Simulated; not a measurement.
## Molecular dynamics, with input and output: AlPH$_{5}$Cl (part 1 of 3)

- system: AlPH$_{5}$Cl
- method: RKS PBE-D4/def2-SVP

It belongs to a series of runs on one base structure; here: dynamics from the highest image of the converged band. Figures and captions count atoms from 1; the log counts them from 0 in places.

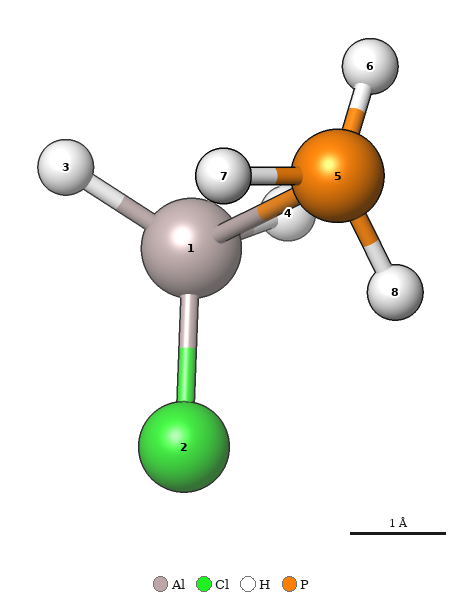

The starting structure (ball-and-stick view, seen at a tilt; atoms are numbered from 1 in the order of the input). Sticks mark near contacts. Bond lengths as drawn: Al–Cl 2.16 Å, Al–H 1.60 Å, Al–P 2.71 Å and H–P 1.41 Å.

## Input
```yaml
crystal:
  periodic: [false, false, false]
  atoms:
    - { symbol: Al, position_ang: [0.080061, -0.113251, 0.166758] }
    - { symbol: Cl, position_ang: [0.374927, 0.687898, 2.151785] }
    - { symbol: H, position_ang: [1.353806, -0.071891, -0.803198] }
    - { symbol: H, position_ang: [-1.423309, -0.063668, -0.385823] }
    - { symbol: P, position_ang: [0.143974, -2.719252, 0.922917] }
    - { symbol: H, position_ang: [-0.515262, -3.037374, -0.277398] }
    - { symbol: H, position_ang: [1.541109, -2.571283, 0.905485] }
    - { symbol: H, position_ang: [-0.586305, -2.172178, 1.991372] }
basis:
  gaussian: { orbitals: def2-SVP }
hamiltonian:
  xc: pbe
  dispersion: d4
md:
  timestep: 0.5
  n_steps: 200
  ensemble: nve
  temperature: 100.0
  initial_velocities: maxwell_boltzmann
  seed: 5692
```

Hardware: 1 thread of Intel Xeon @ 2.70GHz, 189 GiB of memory available, shared host.

Launch command:
```bash
dft run input.yaml --threads 1 --pin off --max-ram 2048MiB --backend cpu --events-out ev --progress --plain --runs-dir out
```

## What the program printed
```
Engine: dft, x86_64-unknown-linux-gnu
Functional definition: PBE
  parameter kappa = 0.804
  parameter beta = 0.06672455060314922
  exchange = pbe_x(kappa = kappa, mu = beta*pi^2/3)
  correlation = pbe_c(beta = beta)
885 factors; their error is unknown
mean field evaluation 1: about -28466.1722 eV, gradient 1.8e1 eV
mean field evaluation 2: about -28466.7060 eV, gradient 1.5e1 eV
mean field evaluation 4: about -28467.4265 eV, gradient 8.7e-1 eV
mean field evaluation 8: about -28467.3959 eV, gradient 9.0e-2 eV
mean field -28467.39591745 eV, -1046.1575040723 hartree, gradient 4.3e-5 eV, S^2 0.000000; 0 other end points of the search recorded, 0 dependent functions left out
the calculation of the forces begins
reference -28467.39595536 eV, -1046.1575054654 hartree; 25, 25 occupied and 54, 54 virtual orbitals, 885 factors
md step     0: t =     0.00 fs  T =   100.0 K  F+E_penalty+E_count = -28467.57313811 eV  E_kin = 0.077556 eV  conserved = -28467.49558211 eV  (23 SCF iters)
these checks for a lower state are left out or cut short: starts, cluster_reference, orbital_swaps, neighbouring_geometries, increment
885 factors; their error is unknown
mean field evaluation 16: about -28467.4285 eV, gradient 3.1e-1 eV
mean field -28467.39537165 eV, -1046.1574840144 hartree, gradient 1.2e-5 eV, S^2 0.000000; 0 other end points of the search recorded, 0 dependent functions left out
the calculation of the forces begins
reference -28467.39540955 eV, -1046.1574854075 hartree; 25, 25 occupied and 54, 54 virtual orbitals, 885 factors
md step     1: t =     0.50 fs  T =    99.2 K  F+E_penalty+E_count = -28467.57252917 eV  E_kin = 0.076951 eV  conserved = -28467.49557812 eV  (28 SCF iters)
[... from here on the SCF iterations and repeated set-up lines of each step are left out, up to the last step ...]
md step     2: t =     1.00 fs  T =    97.0 K  F+E_penalty+E_count = -28467.57076967 eV  E_kin = 0.075203 eV  conserved = -28467.49556655 eV  (28 SCF iters)
md step     3: t =     1.50 fs  T =    93.5 K  F+E_penalty+E_count = -28467.56804691 eV  E_kin = 0.072498 eV  conserved = -28467.49554940 eV  (28 SCF iters)
md step     4: t =     2.00 fs  T =    89.1 K  F+E_penalty+E_count = -28467.56463642 eV  E_kin = 0.069107 eV  conserved = -28467.49552940 eV  (21 SCF iters)
md step     5: t =     2.50 fs  T =    84.3 K  F+E_penalty+E_count = -28467.56085878 eV  E_kin = 0.065349 eV  conserved = -28467.49550947 eV  (21 SCF iters)
md step     6: t =     3.00 fs  T =    79.4 K  F+E_penalty+E_count = -28467.55703330 eV  E_kin = 0.061541 eV  conserved = -28467.49549229 eV  (21 SCF iters)
md step     7: t =     3.50 fs  T =    74.7 K  F+E_penalty+E_count = -28467.55343586 eV  E_kin = 0.057956 eV  conserved = -28467.49547974 eV  (21 SCF iters)
md step     8: t =     4.00 fs  T =    70.7 K  F+E_penalty+E_count = -28467.55026761 eV  E_kin = 0.054795 eV  conserved = -28467.49547294 eV  (20 SCF iters)
md step     9: t =     4.50 fs  T =    67.3 K  F+E_penalty+E_count = -28467.54763765 eV  E_kin = 0.052166 eV  conserved = -28467.49547197 eV  (20 SCF iters)
md step    10: t =     5.00 fs  T =    64.6 K  F+E_penalty+E_count = -28467.54556150 eV  E_kin = 0.050085 eV  conserved = -28467.49547602 eV  (20 SCF iters)
md step    11: t =     5.50 fs  T =    62.5 K  F+E_penalty+E_count = -28467.54397390 eV  E_kin = 0.048490 eV  conserved = -28467.49548362 eV  (20 SCF iters)
md step    12: t =     6.00 fs  T =    60.9 K  F+E_penalty+E_count = -28467.54275274 eV  E_kin = 0.047260 eV  conserved = -28467.49549287 eV  (21 SCF iters)
md step    13: t =     6.50 fs  T =    59.6 K  F+E_penalty+E_count = -28467.54174912 eV  E_kin = 0.046247 eV  conserved = -28467.49550186 eV  (21 SCF iters)
md step    14: t =     7.00 fs  T =    58.4 K  F+E_penalty+E_count = -28467.54081800 eV  E_kin = 0.045309 eV  conserved = -28467.49550898 eV  (21 SCF iters)
md step    15: t =     7.50 fs  T =    57.2 K  F+E_penalty+E_count = -28467.53984402 eV  E_kin = 0.044331 eV  conserved = -28467.49551317 eV  (21 SCF iters)
md step    16: t =     8.00 fs  T =    55.8 K  F+E_penalty+E_count = -28467.53875847 eV  E_kin = 0.043244 eV  conserved = -28467.49551425 eV  (21 SCF iters)
md step    17: t =     8.50 fs  T =    54.2 K  F+E_penalty+E_count = -28467.53754427 eV  E_kin = 0.042032 eV  conserved = -28467.49551227 eV  (21 SCF iters)
md step    18: t =     9.00 fs  T =    52.5 K  F+E_penalty+E_count = -28467.53623169 eV  E_kin = 0.040724 eV  conserved = -28467.49550819 eV  (21 SCF iters)
md step    19: t =     9.50 fs  T =    50.8 K  F+E_penalty+E_count = -28467.53488504 eV  E_kin = 0.039382 eV  conserved = -28467.49550301 eV  (21 SCF iters)
md step    20: t =    10.00 fs  T =    49.1 K  F+E_penalty+E_count = -28467.53358709 eV  E_kin = 0.038089 eV  conserved = -28467.49549761 eV  (24 SCF iters)
md step    21: t =    10.50 fs  T =    47.6 K  F+E_penalty+E_count = -28467.53242540 eV  E_kin = 0.036933 eV  conserved = -28467.49549242 eV  (22 SCF iters)
md step    22: t =    11.00 fs  T =    46.4 K  F+E_penalty+E_count = -28467.53148472 eV  E_kin = 0.035997 eV  conserved = -28467.49548748 eV  (22 SCF iters)
md step    23: t =    11.50 fs  T =    45.6 K  F+E_penalty+E_count = -28467.53084625 eV  E_kin = 0.035364 eV  conserved = -28467.49548249 eV  (22 SCF iters)
md step    24: t =    12.00 fs  T =    45.3 K  F+E_penalty+E_count = -28467.53059218 eV  E_kin = 0.035115 eV  conserved = -28467.49547703 eV  (22 SCF iters)
md step    25: t =    12.50 fs  T =    45.6 K  F+E_penalty+E_count = -28467.53081196 eV  E_kin = 0.035341 eV  conserved = -28467.49547088 eV  (22 SCF iters)
md step    26: t =    13.00 fs  T =    46.6 K  F+E_penalty+E_count = -28467.53160582 eV  E_kin = 0.036142 eV  conserved = -28467.49546420 eV  (22 SCF iters)
md step    27: t =    13.50 fs  T =    48.5 K  F+E_penalty+E_count = -28467.53308263 eV  E_kin = 0.037625 eV  conserved = -28467.49545752 eV  (22 SCF iters)
md step    28: t =    14.00 fs  T =    51.4 K  F+E_penalty+E_count = -28467.53535149 eV  E_kin = 0.039900 eV  conserved = -28467.49545170 eV  (21 SCF iters)
md step    29: t =    14.50 fs  T =    55.5 K  F+E_penalty+E_count = -28467.53850862 eV  E_kin = 0.043061 eV  conserved = -28467.49544763 eV  (27 SCF iters)
md step    30: t =    15.00 fs  T =    60.8 K  F+E_penalty+E_count = -28467.54262341 eV  E_kin = 0.047177 eV  conserved = -28467.49544595 eV  (27 SCF iters)
md step    31: t =    15.50 fs  T =    67.4 K  F+E_penalty+E_count = -28467.54772808 eV  E_kin = 0.052281 eV  conserved = -28467.49544688 eV  (27 SCF iters)
md step    32: t =    16.00 fs  T =    75.3 K  F+E_penalty+E_count = -28467.55381407 eV  E_kin = 0.058364 eV  conserved = -28467.49545002 eV  (27 SCF iters)
md step    33: t =    16.50 fs  T =    84.3 K  F+E_penalty+E_count = -28467.56083780 eV  E_kin = 0.065383 eV  conserved = -28467.49545442 eV  (27 SCF iters)
md step    34: t =    17.00 fs  T =    94.5 K  F+E_penalty+E_count = -28467.56873558 eV  E_kin = 0.073277 eV  conserved = -28467.49545864 eV  (27 SCF iters)
md step    35: t =    17.50 fs  T =   105.7 K  F+E_penalty+E_count = -28467.57744617 eV  E_kin = 0.081985 eV  conserved = -28467.49546101 eV  (27 SCF iters)
md step    36: t =    18.00 fs  T =   118.0 K  F+E_penalty+E_count = -28467.58693778 eV  E_kin = 0.091478 eV  conserved = -28467.49545972 eV  (27 SCF iters)
md step    37: t =    18.50 fs  T =   131.2 K  F+E_penalty+E_count = -28467.59723605 eV  E_kin = 0.101783 eV  conserved = -28467.49545333 eV  (27 SCF iters)
md step    38: t =    19.00 fs  T =   145.7 K  F+E_penalty+E_count = -28467.60844811 eV  E_kin = 0.113007 eV  conserved = -28467.49544084 eV  (27 SCF iters)
md step    39: t =    19.50 fs  T =   161.6 K  F+E_penalty+E_count = -28467.62077908 eV  E_kin = 0.125357 eV  conserved = -28467.49542200 eV  (26 SCF iters)
md step    40: t =    20.00 fs  T =   179.4 K  F+E_penalty+E_count = -28467.63453686 eV  E_kin = 0.139139 eV  conserved = -28467.49539750 eV  (24 SCF iters)
md step    41: t =    20.50 fs  T =   199.5 K  F+E_penalty+E_count = -28467.65012257 eV  E_kin = 0.154753 eV  conserved = -28467.49536907 eV  (27 SCF iters)
md step    42: t =    21.00 fs  T =   222.6 K  F+E_penalty+E_count = -28467.66800482 eV  E_kin = 0.172665 eV  conserved = -28467.49533936 eV  (27 SCF iters)
md step    43: t =    21.50 fs  T =   249.3 K  F+E_penalty+E_count = -28467.68867891 eV  E_kin = 0.193367 eV  conserved = -28467.49531209 eV  (26 SCF iters)
md step    44: t =    22.00 fs  T =   280.2 K  F+E_penalty+E_count = -28467.71261272 eV  E_kin = 0.217321 eV  conserved = -28467.49529129 eV  (26 SCF iters)
md step    45: t =    22.50 fs  T =   315.8 K  F+E_penalty+E_count = -28467.74018581 eV  E_kin = 0.244905 eV  conserved = -28467.49528111 eV  (25 SCF iters)
md step    46: t =    23.00 fs  T =   356.3 K  F+E_penalty+E_count = -28467.77162792 eV  E_kin = 0.276343 eV  conserved = -28467.49528531 eV  (25 SCF iters)
md step    47: t =    23.50 fs  T =   401.8 K  F+E_penalty+E_count = -28467.80696440 eV  E_kin = 0.311658 eV  conserved = -28467.49530684 eV  (25 SCF iters)
md step    48: t =    24.00 fs  T =   452.1 K  F+E_penalty+E_count = -28467.84597506 eV  E_kin = 0.350628 eV  conserved = -28467.49534749 eV  (25 SCF iters, 3 dispersion substeps)
md step    49: t =    24.50 fs  T =   506.4 K  F+E_penalty+E_count = -28467.88817070 eV  E_kin = 0.392763 eV  conserved = -28467.49540783 eV  (25 SCF iters, 3 dispersion substeps)
md step    50: t =    25.00 fs  T =   563.9 K  F+E_penalty+E_count = -28467.93278891 eV  E_kin = 0.437302 eV  conserved = -28467.49548696 eV  (25 SCF iters, 3 dispersion substeps)
md step    51: t =    25.50 fs  T =   623.1 K  F+E_penalty+E_count = -28467.97880901 eV  E_kin = 0.483226 eV  conserved = -28467.49558297 eV  (25 SCF iters, 3 dispersion substeps)
md step    52: t =    26.00 fs  T =   682.5 K  F+E_penalty+E_count = -28468.02498377 eV  E_kin = 0.529291 eV  conserved = -28467.49569281 eV  (26 SCF iters, 3 dispersion substeps)
md step    53: t =    26.50 fs  T =   740.2 K  F+E_penalty+E_count = -28468.06988625 eV  E_kin = 0.574074 eV  conserved = -28467.49581228 eV  (26 SCF iters, 3 dispersion substeps)
md step    54: t =    27.00 fs  T =   794.3 K  F+E_penalty+E_count = -28468.11197055 eV  E_kin = 0.616034 eV  conserved = -28467.49593634 eV  (26 SCF iters, 3 dispersion substeps)
md step    55: t =    27.50 fs  T =   842.7 K  F+E_penalty+E_count = -28468.14964453 eV  E_kin = 0.653585 eV  conserved = -28467.49605915 eV  (26 SCF iters, 3 dispersion substeps)
md step    56: t =    28.00 fs  T =   883.5 K  F+E_penalty+E_count = -28468.18135260 eV  E_kin = 0.685178 eV  conserved = -28467.49617438 eV  (26 SCF iters, 3 dispersion substeps)
md step    57: t =    28.50 fs  T =   914.7 K  F+E_penalty+E_count = -28468.20566380 eV  E_kin = 0.709388 eV  conserved = -28467.49627537 eV  (26 SCF iters, 3 dispersion substeps)
md step    58: t =    29.00 fs  T =   934.8 K  F+E_penalty+E_count = -28468.22135988 eV  E_kin = 0.725003 eV  conserved = -28467.49635671 eV  (25 SCF iters, 3 dispersion substeps)
md step    59: t =    29.50 fs  T =   942.7 K  F+E_penalty+E_count = -28468.22751205 eV  E_kin = 0.731098 eV  conserved = -28467.49641419 eV  (24 SCF iters, 3 dispersion substeps)
md step    60: t =    30.00 fs  T =   937.5 K  F+E_penalty+E_count = -28468.22353996 eV  E_kin = 0.727095 eV  conserved = -28467.49644485 eV  (25 SCF iters, 3 dispersion substeps)
md step    61: t =    30.50 fs  T =   919.1 K  F+E_penalty+E_count = -28468.20924895 eV  E_kin = 0.712801 eV  conserved = -28467.49644747 eV  (25 SCF iters, 3 dispersion substeps)
md step    62: t =    31.00 fs  T =   887.6 K  F+E_penalty+E_count = -28468.18484380 eV  E_kin = 0.688421 eV  conserved = -28467.49642261 eV  (26 SCF iters, 3 dispersion substeps)
md step    63: t =    31.50 fs  T =   844.0 K  F+E_penalty+E_count = -28468.15092143 eV  E_kin = 0.654549 eV  conserved = -28467.49637199 eV  (26 SCF iters, 3 dispersion substeps)
md step    64: t =    32.00 fs  T =   789.3 K  F+E_penalty+E_count = -28468.10844716 eV  E_kin = 0.612149 eV  conserved = -28467.49629783 eV  (25 SCF iters, 3 dispersion substeps)
md step    65: t =    32.50 fs  T =   725.3 K  F+E_penalty+E_count = -28468.05872129 eV  E_kin = 0.562518 eV  conserved = -28467.49620318 eV  (26 SCF iters, 3 dispersion substeps)
md step    66: t =    33.00 fs  T =   654.0 K  F+E_penalty+E_count = -28468.00333899 eV  E_kin = 0.507248 eV  conserved = -28467.49609076 eV  (26 SCF iters, 3 dispersion substeps)
md step    67: t =    33.50 fs  T =   577.9 K  F+E_penalty+E_count = -28467.94415023 eV  E_kin = 0.448187 eV  conserved = -28467.49596366 eV  (27 SCF iters, 3 dispersion substeps)
md step    68: t =    34.00 fs  T =   499.5 K  F+E_penalty+E_count = -28467.88321682 eV  E_kin = 0.387392 eV  conserved = -28467.49582520 eV  (27 SCF iters, 3 dispersion substeps)
md step    69: t =    34.50 fs  T =   421.7 K  F+E_penalty+E_count = -28467.82276477 eV  E_kin = 0.327085 eV  conserved = -28467.49567929 eV  (27 SCF iters, 3 dispersion substeps)
md step    70: t =    35.00 fs  T =   347.6 K  F+E_penalty+E_count = -28467.76512691 eV  E_kin = 0.269596 eV  conserved = -28467.49553057 eV  (27 SCF iters, 3 dispersion substeps)
md step    71: t =    35.50 fs  T =   280.2 K  F+E_penalty+E_count = -28467.71267282 eV  E_kin = 0.217288 eV  conserved = -28467.49538481 eV  (27 SCF iters, 3 dispersion substeps)
md step    72: t =    36.00 fs  T =   222.4 K  F+E_penalty+E_count = -28467.66772218 eV  E_kin = 0.172474 eV  conserved = -28467.49524859 eV  (27 SCF iters, 3 dispersion substeps)
md step    73: t =    36.50 fs  T =   177.1 K  F+E_penalty+E_count = -28467.63244258 eV  E_kin = 0.137313 eV  conserved = -28467.49512933 eV  (27 SCF iters, 3 dispersion substeps)
md step    74: t =    37.00 fs  T =   146.6 K  F+E_penalty+E_count = -28467.60873354 eV  E_kin = 0.113699 eV  conserved = -28467.49503470 eV  (27 SCF iters, 3 dispersion substeps)
md step    75: t =    37.50 fs  T =   133.0 K  F+E_penalty+E_count = -28467.59810421 eV  E_kin = 0.103132 eV  conserved = -28467.49497231 eV  (28 SCF iters, 3 dispersion substeps)
md step    76: t =    38.00 fs  T =   137.5 K  F+E_penalty+E_count = -28467.60155305 eV  E_kin = 0.106605 eV  conserved = -28467.49494845 eV  (27 SCF iters, 3 dispersion substeps)
md step    77: t =    38.50 fs  T =   160.5 K  F+E_penalty+E_count = -28467.61946249 eV  E_kin = 0.124495 eV  conserved = -28467.49496790 eV  (27 SCF iters, 3 dispersion substeps)
md step    78: t =    39.00 fs  T =   201.8 K  F+E_penalty+E_count = -28467.65151827 eV  E_kin = 0.156485 eV  conserved = -28467.49503322 eV  (25 SCF iters, 3 dispersion substeps)
md step    79: t =    39.50 fs  T =   259.8 K  F+E_penalty+E_count = -28467.69666486 eV  E_kin = 0.201521 eV  conserved = -28467.49514414 eV  (27 SCF iters, 3 dispersion substeps)
md step    80: t =    40.00 fs  T =   332.4 K  F+E_penalty+E_count = -28467.75310615 eV  E_kin = 0.257809 eV  conserved = -28467.49529729 eV  (27 SCF iters, 3 dispersion substeps)
md step    81: t =    40.50 fs  T =   416.3 K  F+E_penalty+E_count = -28467.81835835 eV  E_kin = 0.322872 eV  conserved = -28467.49548601 eV  (27 SCF iters, 3 dispersion substeps)
md step    82: t =    41.00 fs  T =   507.6 K  F+E_penalty+E_count = -28467.88935920 eV  E_kin = 0.393659 eV  conserved = -28467.49570010 eV  (27 SCF iters, 3 dispersion substeps)
md step    83: t =    41.50 fs  T =   601.8 K  F+E_penalty+E_count = -28467.96263504 eV  E_kin = 0.466709 eV  conserved = -28467.49592635 eV  (27 SCF iters, 3 dispersion substeps)
md step    84: t =    42.00 fs  T =   694.2 K  F+E_penalty+E_count = -28468.03451976 eV  E_kin = 0.538371 eV  conserved = -28467.49614895 eV  (27 SCF iters, 3 dispersion substeps)
md step    85: t =    42.50 fs  T =   780.2 K  F+E_penalty+E_count = -28468.10141333 eV  E_kin = 0.605062 eV  conserved = -28467.49635094 eV  (27 SCF iters, 3 dispersion substeps)
md step    86: t =    43.00 fs  T =   855.6 K  F+E_penalty+E_count = -28468.16005634 eV  E_kin = 0.663540 eV  conserved = -28467.49651595 eV  (27 SCF iters, 3 dispersion substeps)
md step    87: t =    43.50 fs  T =   917.0 K  F+E_penalty+E_count = -28468.20779084 eV  E_kin = 0.711160 eV  conserved = -28467.49663041 eV  (27 SCF iters, 3 dispersion substeps)
md step    88: t =    44.00 fs  T =   962.0 K  F+E_penalty+E_count = -28468.24277245 eV  E_kin = 0.746087 eV  conserved = -28467.49668566 eV  (26 SCF iters, 3 dispersion substeps)
md step    89: t =    44.50 fs  T =   989.5 K  F+E_penalty+E_count = -28468.26410151 eV  E_kin = 0.767422 eV  conserved = -28467.49667961 eV  (26 SCF iters, 3 dispersion substeps)
```

The PBE-D4/def2-SVP dynamics run behind this (8 atoms in its input) took 8.4 min on one thread of Intel Xeon at 2.7 GHz. The machine was shared, so the time is rough. The program was a development build.
